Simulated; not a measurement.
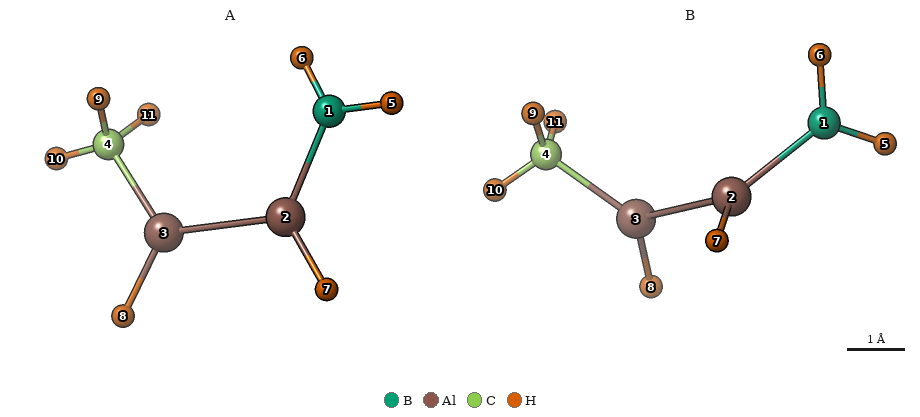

Two geometries of CH7Al2B (coarse preliminary run), drawn at one scale. One is the start of a relaxation, the other its converged end. A ball-and-stick model, seen at a tilt.

Level of theory: RKS PBE-D4/def2-SVP. Settings: force threshold 0.03 eV/Å; at most 200 steps.

Which geometry has the lower energy?

Structure B is the relaxed one. The start comes from a force field. After 22 accepted moves (24 points after the start) the energy has fallen by 20.5 kcal/mol. The largest force component goes from 2.4 to 0.023 eV/Å. The line search rejected the trial steps at points 16, 21 of the run, counted from 0. H7 moves most after the best rigid fit: 1.89 Å. By element the largest moves are H 1.89 Å, B 0.65 Å, Al 0.60 Å, C 0.43 Å. Near-neighbour distances that change, for instance: Al2–Al3 2.464 → 2.606 Å, C4–H11 1.193 → 1.113 Å, B1–Al2 2.024 → 2.099 Å, B1–H6 1.149 → 1.223 Å. Bond angles that change, for instance: Al2–B1–H5 118.4° → 122.7°, H9–C4–H11 104.1° → 107.7°, Al3–C4–H10 114.3° → 110.7°. Among other motions, groups turn about B1–Al2 by about 90°, Al2–Al3 by about 90°, Al3–C4 by about 50°. Cost: 42 s on 2 threads of Arm Neoverse V1, on a shared host.
